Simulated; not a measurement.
# YSe2 (fluorite): the equilibrium volume

Aim: the volume at which the pressure of YSe2 (fluorite) vanishes. The cell was built by placing the elements on the sites of a structure type; the runs don't test whether it is the stable form.

Method: DFT PBEsol, scalar-relativistic, plane waves, PAW.

### Step 1. The structure to begin with

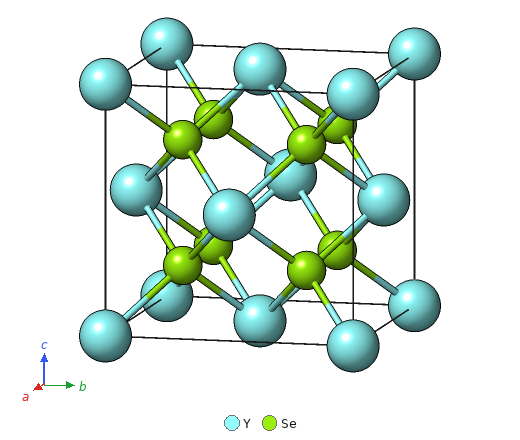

The starting structure, seen slightly off an axis (yttrium light teal, selenium green). Atoms on the faces are drawn again on the opposite ones. The cell drawn here is the conventional one.

Structure file:

```cif
data_structure
_symmetry_space_group_name_H-M 'P 1'
_symmetry_Int_Tables_number 1
_cell_length_a 4.8659
_cell_length_b 4.8659
_cell_length_c 4.8659
_cell_angle_alpha 60.000
_cell_angle_beta 60.000
_cell_angle_gamma 60.000
_cell_volume 81.47
loop_
_atom_site_label
_atom_site_type_symbol
_atom_site_fract_x
_atom_site_fract_y
_atom_site_fract_z
_atom_site_occupancy
Y1 Y 0.00000 0.00000 0.00000 1
Se1 Se 0.25000 0.25000 0.25000 1
Se2 Se 0.75000 0.75000 0.75000 1
```

### Step 2. At the starting volume

input.yaml

```yaml
crystal:
  lattice:
    - [0.0, 3.4407063793, 3.4407063793]
    - [3.4407063793, 0.0, 3.4407063793]
    - [3.4407063793, 3.4407063793, 0.0]
  atoms:
    - { symbol: "Y", position: [0.0, 0.0, 0.0] }
    - { symbol: Se, position: [0.25, 0.25, 0.25] }
    - { symbol: Se, position: [0.75, 0.75, 0.75] }
basis:
  ecutwfc: 420
  ecutrho_ratio: 4
kpoints:
  mp_grid: { grid: [8, 8, 8] }
hamiltonian:
  xc: pbesol
scf:
  occupations: { method: gaussian, width: 0.05 }
output:
  forces: true
  stress: true
  eigenvalues: true
```

Run with:

```sh
$ dft run input.yaml --threads 4 --pin off --max-ram 8192MiB --backend cpu --events-out ev --progress --plain --runs-dir out
```

The log of the run, cut to the lines that bear on the results:

```text
Warning: RAYON_NUM_THREADS=4 ignored (pool sized by the plan → 4); use --threads N
[...]
Pseudopotentials: kind: paw
Pseudopotential: Y, paw, valence charge 11, recommended cutoff 420 eV (normal), Y.paw
Pseudopotential: Se, paw, valence charge 16, recommended cutoff 420 eV (normal), Se.paw
Functional definition: PBEsol
[...]
Crystal: 3 atoms, lattice volume = 81.465 Å³
Basis set: ecut = 420 eV, 1639 PW (Γ), exchange–correlation on 72×72×72 points (8 copies of the dense FFT grid, shifted against one another)
Bands: 26, of which v1, the nominal top of the filled ones, is band 22 counted from 1 (21 counted from 0)
Symmetry: 48 space group operations
Space group: Fm-3m (ITA 225), of the structure as read, at distance tolerance 4.3e-5 Å
k-points: 29 of 512
[...]
SCF iter   1: F=—  HF=-14647.502205 eV  |F-HF|=—  |Δ(HF+E_count)|=         —  Δρ=2.96e-3  dr2=1.03e-2  ethr=1.77e-3  ⟨swp⟩=6.1  Hψ=2990  notcnv=0
[...]
SCF iter   6: F=-14647.499348 eV  HF=-14647.499348 eV  |F-HF|=3.03e-8  |Δ(HF+E_count)|=   7.46e-7  Δρ=3.17e-6  dr2=4.39e-9  ethr=2.33e-10  ⟨swp⟩=6.2  Hψ=3011  notcnv=0
[...]
SCF converged after 6 iterations
Free energy (F): -14647.499348 eV
[...]
E sigma→0 (E₀):  -14647.499058 eV
Entropy (-TS):   -0.000581 eV (-0.194 meV/atom)
Fermi energy:    7.815970 eV
[...]
--- Forces (eV/Å), atoms counted from 1 ---
  atom   1  Y     -0.00000000     0.00000000     0.00000000
  atom   2  Se    -0.00000000     0.00000000    -0.00000000
  atom   3  Se    -0.00000000     0.00000000     0.00000000
[...]
--- Stress (GPa, compression-positive) ---
       -3.277466       0.000000       0.000000
        0.000000      -3.277466      -0.000000
       -0.000000       0.000000      -3.277466
  P = ⅓ Tr σ = -3.2775 GPa (-32.775 kbar)
--- Band table (eV; the first three rows and the last of 29) ---
  k-point 0: bands = ["-38.8841", "-38.8841", "-38.8841", "-38.8830", "-38.8830", "-38.8830", "-38.8819", "-38.8819", "-38.8783", "-38.8783", "-34.3778", "-14.3702", "-14.3702", "-14.3702", "-5.0502", "-2.9690", "4.5617", "4.5617", "4.5617", "7.9892", "7.9892", "7.9892", "10.1406", [...]
[...]
```

It took 1.1 s on 4 threads of Arm Neoverse V1, shared host; peak memory 0.41 GiB.

Result: volume 27.155 Å³/atom, pressure -3.28 GPa, no gap.

### Step 3. Stepping to 26.562 Å³/atom

input.yaml: that of step 2 with these lines changed.

```diff
@@ -2,5 +2,5 @@
   lattice:
-    - [0.0, 3.4407063793, 3.4407063793]
-    - [3.4407063793, 0.0, 3.4407063793]
-    - [3.4407063793, 3.4407063793, 0.0]
+    - [0.0, 3.4154620629, 3.4154620629]
+    - [3.4154620629, 0.0, 3.4154620629]
+    - [3.4154620629, 3.4154620629, 0.0]
   atoms:
```

Run with:

```sh
$ dft run input.yaml --threads 4 --pin off --max-ram 8192MiB --backend cpu --events-out ev --progress --plain --runs-dir out
```

The log of the run, cut to the lines that bear on the results:

```text
Warning: RAYON_NUM_THREADS=4 ignored (pool sized by the plan → 4); use --threads N
[...]
[... 4 set-up lines as earlier in the session ...]
[...]
Crystal: 3 atoms, lattice volume = 79.685 Å³
Basis set: ecut = 420 eV, 1471 PW (Γ), exchange–correlation on 72×72×72 points (8 copies of the dense FFT grid, shifted against one another)
Bands: 26, of which v1, the nominal top of the filled ones, is band 22 counted from 1 (21 counted from 0)
[... 2 set-up lines as earlier in the session ...]
k-points: 29 of 512
[...]
SCF iter   1: F=—  HF=-14647.531957 eV  |F-HF|=—  |Δ(HF+E_count)|=         —  Δρ=3.04e-3  dr2=1.06e-2  ethr=1.77e-3  ⟨swp⟩=6.0  Hψ=3012  notcnv=0
[...]
SCF iter   6: F=-14647.529091 eV  HF=-14647.529091 eV  |F-HF|=4.11e-8  |Δ(HF+E_count)|=   1.33e-6  Δρ=4.39e-6  dr2=8.82e-9  ethr=2.33e-10  ⟨swp⟩=6.5  Hψ=3070  notcnv=0
[...]
SCF converged after 6 iterations
Free energy (F): -14647.529091 eV
[...]
E sigma→0 (E₀):  -14647.528815 eV
Entropy (-TS):   -0.000553 eV (-0.184 meV/atom)
Fermi energy:    8.110434 eV
[...]
--- Forces (eV/Å), atoms counted from 1 ---
  atom   1  Y     -0.00000000     0.00000000     0.00000000
  atom   2  Se     0.00000000     0.00000000    -0.00000000
  atom   3  Se     0.00000000    -0.00000000     0.00000000
[...]
--- Stress (GPa, compression-positive) ---
       -2.053133      -0.000000      -0.000000
       -0.000000      -2.053133      -0.000000
       -0.000000      -0.000000      -2.053133
  P = ⅓ Tr σ = -2.0531 GPa (-20.531 kbar)
--- Band table (eV; the first three rows and the last of 29) ---
[... band rows left out ...]
[...]
```

Wall time 1.1 s (4 threads of Arm Neoverse V1, shared host); peak memory 0.41 GiB.

In short: volume 26.562 Å³/atom, pressure -2.05 GPa, no gap.

### Step 4. Stepping to 25.706 Å³/atom

input.yaml: that of step 3 with these lines changed.

```diff
@@ -2,5 +2,5 @@
   lattice:
-    - [0.0, 3.4154620629, 3.4154620629]
-    - [3.4154620629, 0.0, 3.4154620629]
-    - [3.4154620629, 3.4154620629, 0.0]
+    - [0.0, 3.3784000855, 3.3784000855]
+    - [3.3784000855, 0.0, 3.3784000855]
+    - [3.3784000855, 3.3784000855, 0.0]
   atoms:
```

Run with:

```sh
$ dft run input.yaml --threads 4 --pin off --max-ram 8192MiB --backend cpu --events-out ev --progress --plain --runs-dir out
```

The log of the run, cut to the lines that bear on the results:

```text
Warning: RAYON_NUM_THREADS=4 ignored (pool sized by the plan → 4); use --threads N
[...]
[... 4 set-up lines as earlier in the session ...]
[...]
Crystal: 3 atoms, lattice volume = 77.119 Å³
Basis set: ecut = 420 eV, 1459 PW (Γ), exchange–correlation on 64×64×64 points (8 copies of the dense FFT grid, shifted against one another)
Bands: 26, of which v1, the nominal top of the filled ones, is band 22 counted from 1 (21 counted from 0)
[... 2 set-up lines as earlier in the session ...]
k-points: 29 of 512
[...]
SCF iter   1: F=—  HF=-14647.549178 eV  |F-HF|=—  |Δ(HF+E_count)|=         —  Δρ=3.16e-3  dr2=1.10e-2  ethr=1.77e-3  ⟨swp⟩=6.1  Hψ=3003  notcnv=0
[...]
SCF iter   6: F=-14647.546099 eV  HF=-14647.546099 eV  |F-HF|=3.66e-8  |Δ(HF+E_count)|=   1.29e-6  Δρ=4.73e-6  dr2=9.38e-9  ethr=2.33e-10  ⟨swp⟩=6.5  Hψ=3055  notcnv=0
[...]
SCF converged after 6 iterations
Free energy (F): -14647.546099 eV
[...]
E sigma→0 (E₀):  -14647.545833 eV
Entropy (-TS):   -0.000532 eV (-0.177 meV/atom)
Fermi energy:    8.558551 eV
[...]
--- Forces (eV/Å), atoms counted from 1 ---
  atom   1  Y     -0.00000000     0.00000000    -0.00000000
  atom   2  Se     0.00000000    -0.00000000     0.00000000
  atom   3  Se     0.00000000     0.00000000    -0.00000000
[...]
--- Stress (GPa, compression-positive) ---
       -0.013461      -0.000000       0.000000
       -0.000000      -0.013461      -0.000000
        0.000000       0.000000      -0.013461
  P = ⅓ Tr σ = -0.0135 GPa (-0.135 kbar)
--- Band table (eV; the first three rows and the last of 29) ---
[... band rows left out ...]
[...]
```

It took 1 s on 4 threads of Arm Neoverse V1, shared host; peak memory 0.39 GiB.

In short: volume 25.706 Å³/atom, pressure -0.01 GPa, no gap.

### Step 5. The volume search in one table

```csv
step,level,mesh,relaxed,volume (Å³/atom),pressure (GPa)
2,PBEsol,8×8×8,nothing,27.155,-3.28
3,PBEsol,8×8×8,nothing,26.562,-2.05
4,PBEsol,8×8×8,nothing,25.706,-0.01
```

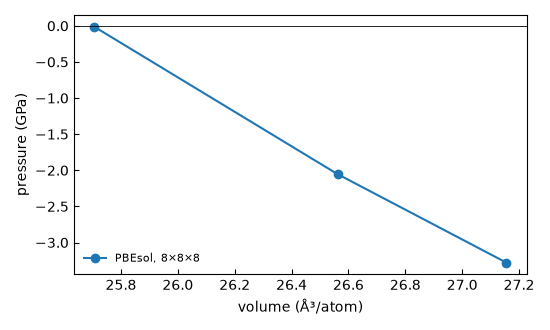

Pressure against volume, run by run.

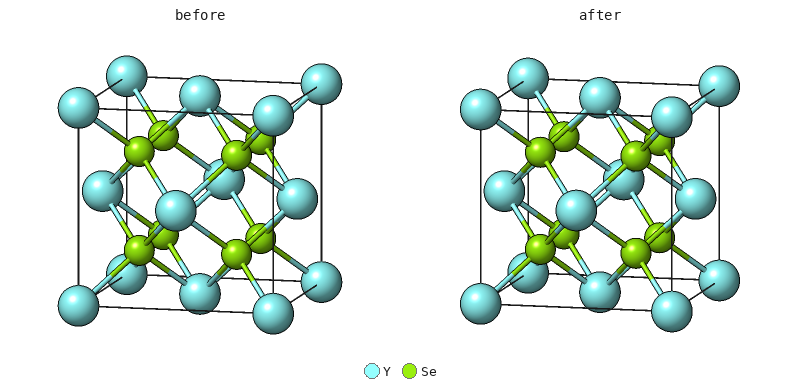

The structure before (left) and after (right), at one scale. Drawn in the start's conventional cell.

How the cell compares, before and after:

| cell as typed | before | after | change |
| --- | --- | --- | --- |
| a (Å) | 4.866 | 4.778 | -1.8 % |
| b (Å) | 4.866 | 4.778 | -1.8 % |
| c (Å) | 4.866 | 4.778 | -1.8 % |
| volume (Å³/atom) | 27.155 | 25.706 | -5.3 % |
| shortest distance (Å) | 2.980 | 2.926 | -1.8 % |
| space group | Fm-3m | Fm-3m | same |

### Step 6. Results

```
         quantity                                                                      value
           volume                                                             25.706 Å³/atom
         pressure                                                                  -0.01 GPa
conventional cell  a = 6.757 Å, b = 6.757 Å, c = 6.757 Å, α = 90.00°, β = 90.00°, γ = 90.00°
  gap on the mesh                                                               none (metal)
```

**Reading.** Over the 3 runs shown the cell moved from 27.16 to 25.71 Å³/atom, a change of -5.3 %, where the pressure is zero within 0.01 GPa. Spin polarisation wasn't allowed in this run.
